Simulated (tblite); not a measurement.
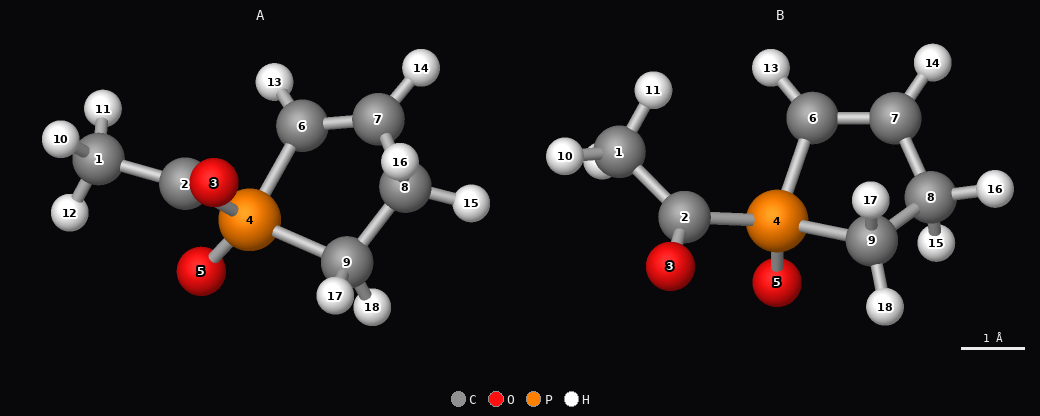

Two geometries of C₆H₉O₂P, drawn at one scale. One is the start of a relaxation, the other its converged end. A ball-and-stick model, seen at a tilt.

Level of theory: GFN2-xTB geometry optimisation, gas phase in tblite. 

Question: Which one is relaxed?

Answer: Structure A is the relaxed one. Over 161 geometry steps the energy falls by 18.4 kcal/mol. The largest moves after the best rigid fit, 1.72 Å, are those of O3 and H16. By element the largest moves are O 1.72 Å, H 1.70 Å, C 0.71 Å, P 0.35 Å. Near-neighbour distances that change, for instance: C2–P4 1.754 → 1.883 Å, C7–C8 1.452 → 1.499 Å, P4–O5 1.509 → 1.470 Å, C1–H12 1.128 → 1.090 Å. Among the angles between lasting bonds that change: O5–P4–C9 108.1° → 119.3°, P4–C9–C8 94.4° → 105.4°, H17–C9–H18 117.0° → 108.6°. Groups turn about C2–P4 by about 55°. Cost: 1.3 s on 1 thread of Arm Neoverse V1, on a shared host.
